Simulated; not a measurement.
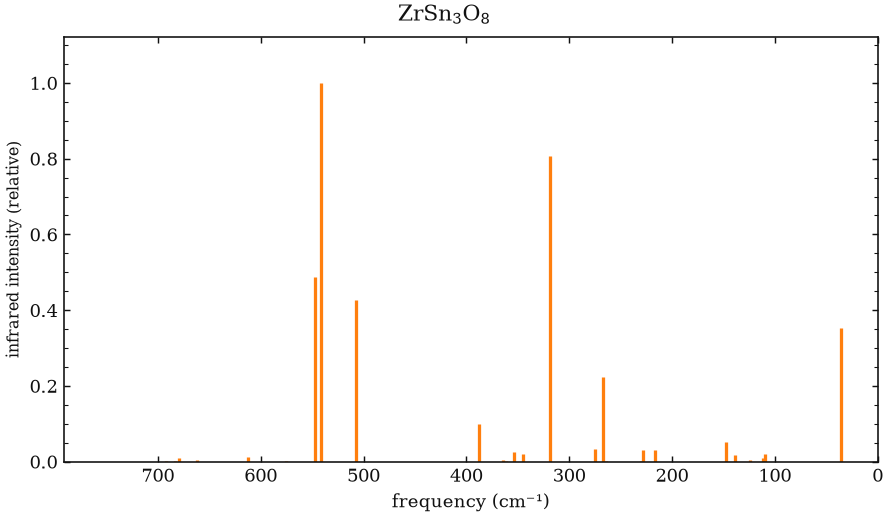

Calculation: perturbation theory at the zone centre of a relaxed insulator, optical modes (intensities summed over a level), dielectric tensors and Born charges, a negative frequency is imaginary, spin-unpolarised plane waves. Level: PBEsol.

```
            setting   value
periodic directions       3
         potentials     PAW
        wave cutoff  420 eV
             k mesh   6×4×4
```

The given structure:
```
Sn Zr O
1.0
     3.51734    0.00000    0.00000
     0.00000    7.24212    0.00000
     0.00000    0.00000    5.36720
Sn Zr O
3 1 8
Direct
  0.50000 0.24896 0.49451
  0.50000 0.75104 0.49451
  0.00000 0.50000 0.01037
  0.00000 0.00000 0.99704
  0.50000 0.00000 0.31118
  0.00000 0.25170 0.18341
  0.00000 0.24173 0.68469
  0.50000 0.00000 0.81638
  0.50000 0.50000 0.32083
  0.00000 0.74830 0.18341
  0.00000 0.75827 0.68469
  0.50000 0.50000 0.81897
```

**Figure.** Infrared spectrum of the zone-centre phonons for ZrSn₃O₈, space group Pmm2 (No. 25) (cell built by us, not taken from a database). The spectrum is scaled to its strongest line. These are zero-field (TO) frequencies; inactive modes don't show. Modes with imaginary frequency are left out of the spectrum.

One mode is imaginary, the softest at 38.0i cm⁻¹, so the structure is dynamically unstable. The strongest infrared line is at 541.4 cm⁻¹, followed by 318.5 (81 % of it), 547.5 (49 % of it) and 507.7 (43 % of it).

Keep in mind: empty bands loosely converged; field response not settled on the k mesh; reference bands not vouched for.

The PBEsol phonon run behind this took 55 s of wall time on one NVIDIA H100 GPU, with 2 threads of AMD EPYC 7R13 (Zen 3). The host was shared, so the time is rough. The program was a development build.
